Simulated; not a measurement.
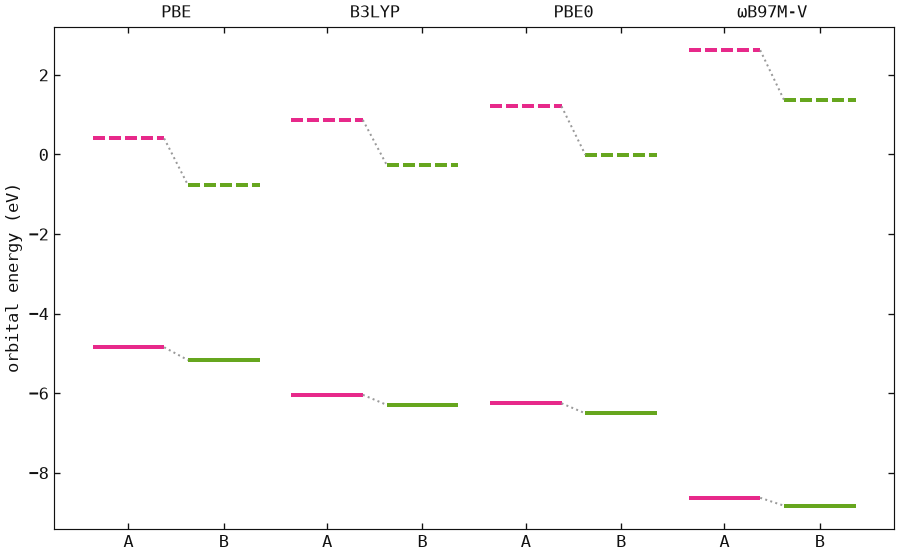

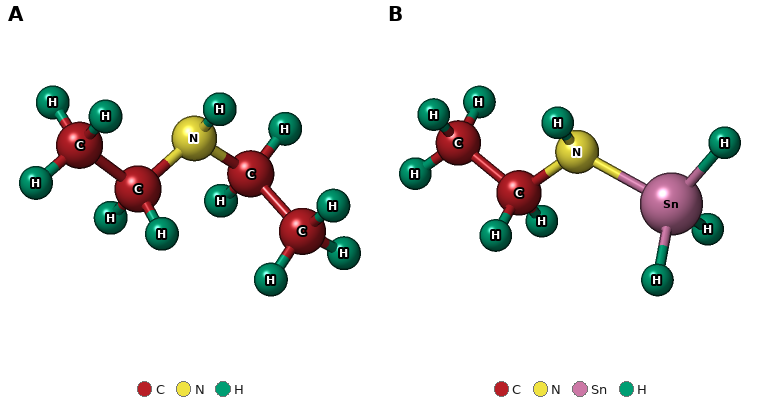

One change: A, C₄H₁₁N (SMILES CCNCC), becomes B, C₂H₉NSn (SMILES CC[NH][SnH3]). C₂H₅ on N is replaced by SnH₃. HOMO (solid) and LUMO (dashed) computed in def2-TZVPP at PBE0-D4/def2-TZVP geometries, both minima by their frequencies, gas phase. Empty levels above zero depend strongly on the basis.

**What does the change do to HOMO and LUMO?**

PBE: the HOMO falls by 0.32 eV, the LUMO falls by 1.18 eV, and the separation goes from 5.25 to 4.40 eV. B3LYP: the HOMO falls by 0.25 eV, the LUMO falls by 1.13 eV, and the separation goes from 6.91 to 6.03 eV. PBE0: the HOMO falls by 0.25 eV, the LUMO falls by 1.22 eV, and the separation goes from 7.47 to 6.50 eV. ωB97M-V: the HOMO falls by 0.20 eV, the LUMO falls by 1.25 eV, and the separation goes from 11.25 to 10.20 eV.

**Do the functionals agree on the effect?**

They agree on the direction for both levels; the HOMO shift lies between −0.32 and −0.20 eV and the LUMO shift between −1.25 and −1.13 eV, while the separations themselves differ by up to 6.0 eV between functionals.

Note: core potentials past krypton; spin-orbit coupling is left out, and with Sn it can shift these values; one conformer of each flexible molecule.
